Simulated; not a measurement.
# C$_{10}$H$_{15}$Br$_{3}$Zr (ZrCp*Br3): what the fields show

Input

```
crystal:
  periodic: [false, false, false]
  atoms:
    - {symbol: Zr, position_ang: [0.000256, -0.009617, -1.872355]}
    - {symbol: C, position_ang: [-1.524938, -2.239159, 0.499877]}
    - {symbol: C, position_ang: [-0.687470, -1.008669, 0.324286]}
    - {symbol: C, position_ang: [0.749490, -0.963417, 0.312879]}
    - {symbol: C, position_ang: [1.662358, -2.153114, 0.361438]}
    - {symbol: C, position_ang: [1.151754, 0.417088, 0.316034]}
    - {symbol: C, position_ang: [2.554287, 0.931625, 0.445736]}
    - {symbol: C, position_ang: [-0.037016, 1.225552, 0.311240]}
    - {symbol: C, position_ang: [-0.074194, 2.720013, 0.430105]}
    - {symbol: C, position_ang: [-1.173263, 0.344304, 0.306945]}
    - {symbol: C, position_ang: [-2.615171, 0.756086, 0.353742]}
    - {symbol: H, position_ang: [-1.672634, -2.441260, 1.583257]}
    - {symbol: H, position_ang: [-1.049942, -3.132939, 0.053180]}
    - {symbol: H, position_ang: [-2.525072, -2.131862, 0.039049]}
    - {symbol: H, position_ang: [2.652758, -1.927581, -0.077240]}
    - {symbol: H, position_ang: [1.240988, -3.017679, -0.187897]}
    - {symbol: H, position_ang: [1.825033, -2.479083, 1.411681]}
    - {symbol: H, position_ang: [2.690440, 1.902608, -0.068281]}
    - {symbol: H, position_ang: [2.805396, 1.086032, 1.517712]}
    - {symbol: H, position_ang: [3.294125, 0.226542, 0.023073]}
    - {symbol: H, position_ang: [0.781615, 3.199481, -0.083132]}
    - {symbol: H, position_ang: [-0.027693, 3.018626, 1.500006]}
    - {symbol: H, position_ang: [-0.999699, 3.146027, -0.000135]}
    - {symbol: H, position_ang: [-2.770140, 1.757149, -0.091165]}
    - {symbol: H, position_ang: [-2.976842, 0.793783, 1.404240]}
    - {symbol: H, position_ang: [-3.264865, 0.042917, -0.190367]}
    - {symbol: Br, position_ang: [2.321959, -0.161255, -2.870404]}
    - {symbol: Br, position_ang: [-1.063091, 2.054761, -2.881397]}
    - {symbol: Br, position_ang: [-1.268419, -1.956970, -2.872114]}
basis:
  gaussian: {orbitals: def2-TZVP, fitting: {mean_field: def2-universal-jkfit}, initial_orbitals: start.molden}
hamiltonian: {xc: pbe0, dispersion: d4}
scf: {omitted_lower_state_checks: [starts]}
output: {orbitals: {seedname: orbitals}}
```

Launched as:

```sh
dft run in.yaml --threads 2 --pin off --events-out ev --progress --plain --max-ram 32768MiB --backend cuda --devices 0, --max-vram 18GiB
```

Geometry: PBE-D4/def2-SVP; core potentials replace the inner electrons of Zr.

Level of theory: RKS PBE0-D4/def2-TZVP.

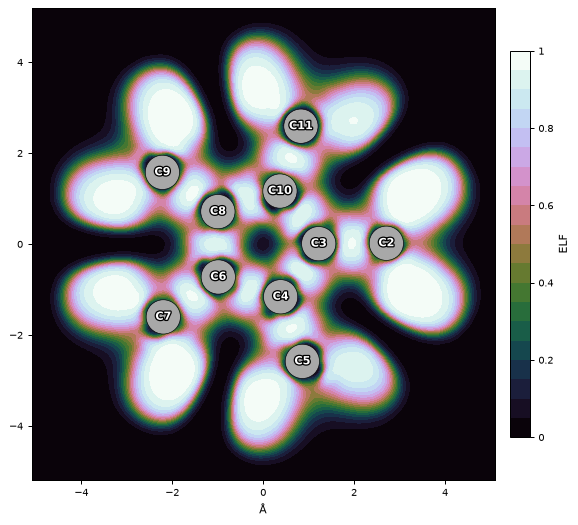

Figure 1. Electron localisation function on the plane of atoms C6, C8 and C10. Grey discs cover the atomic cores.

**Read the bonding off the picture.**

The plane passes through C nuclei. C–C (1.44 Å): the ELF peaks at about 0.95 between the atoms, as expected for localised, covalent bonding. C–C (1.50 Å): the ELF peaks at about 0.95 between the atoms; a shared electron pair.

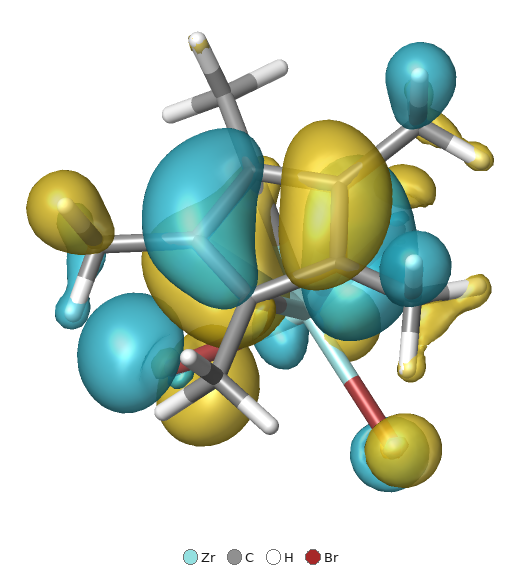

Figure 2. One frontier orbital at ±0.08 Å⁻³ᐟ² (yellow and cyan are the two phases), seen at a tilt.

**Which orbital is it: HOMO or LUMO?**

The HOMO, at −7.10 eV. By Hirshfeld shares it lies mainly on C3 (about 20 %), C8 (about 15 %), C6 (about 15 %), Br29 (about 10 %) and Zr1 (about 10 %).

Time and hardware: the PBE0-D4/def2-TZVP single point behind this (29 atoms in its input) took 7.5 s of wall time on one NVIDIA H100 GPU, with 2 threads of AMD EPYC 7R13. The host and GPU were shared with other jobs. The program was a development build.
